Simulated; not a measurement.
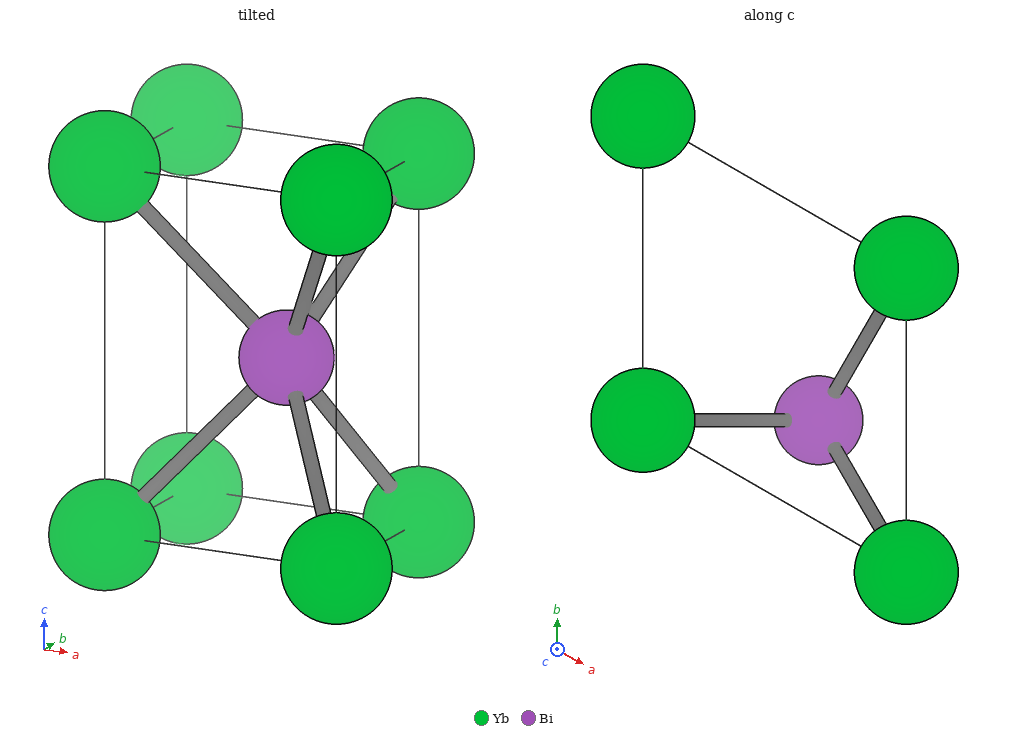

Drawn in the ball-and-stick manner and seen slightly off an axis and along the c axis. The conventional unit cell is outlined; an atom on or near a face, edge or corner is repeated at each equivalent position.

YbBi, tungsten carbide (WC) type, space group P-6m2 (No. 187), a = 4.076 Å, b = 4.076 Å, c = 4.663 Å, α = 90.00°, β = 90.00°, γ = 120.00°. The model was built from a structure type filled with these elements by a generator (whether the compound takes this form wasn't checked). Earlier steps of the study, as a rule a relaxation of our own, may have changed the cell and positions, so they can lie some per cent off the listed ones. A calculation with the program used it as input.

This one geometry was computed with an electronic-structure code (DFT, plane waves, PAW) at four levels of theory: PBE+U (U_eff = 1.00 eV on Yb f), PBE+U (U_eff = 6.00 eV on Yb f), PBE+U (U_eff = 3.00 eV on Yb f) and PBE+U (U_eff = 5.00 eV on Yb f).

### How does the band gap change with the level of theory?

All levels give a metal.

### Collect the results in a table.

| level | cutoff (eV) | k-mesh of the run's cell | gap (eV) | pressure (GPa) | absolute moment (μB/atom) |
| --- | --- | --- | --- | --- | --- |
| PBE+U (U_eff = 1.00 eV on Yb f) | 420 | 8×8×8 | metal | -1.0 | 0.00 |
| PBE+U (U_eff = 6.00 eV on Yb f) | 420 | 8×8×8 | metal | 0.0 | 0.00 |
| PBE+U (U_eff = 3.00 eV on Yb f) | 420 | 8×8×8 | metal | -0.5 | 0.00 |
| PBE+U (U_eff = 5.00 eV on Yb f) | 420 | 8×8×8 | metal | -0.1 | 0.00 |

Gaps are taken on the k-mesh, the band path or extra points of each run.

Run times: 4 timed runs behind this (inputs of 2 atoms) needed 10 to 50 s of wall time each, on 2 threads of Arm Neoverse V2. Launch command: `dft run input.yaml --threads 2 --pin off --max-ram 2662MiB --backend cpu --events-out ev --progress --plain --runs-dir out`. The hosts were shared, so the times are rough. The program was a development build.
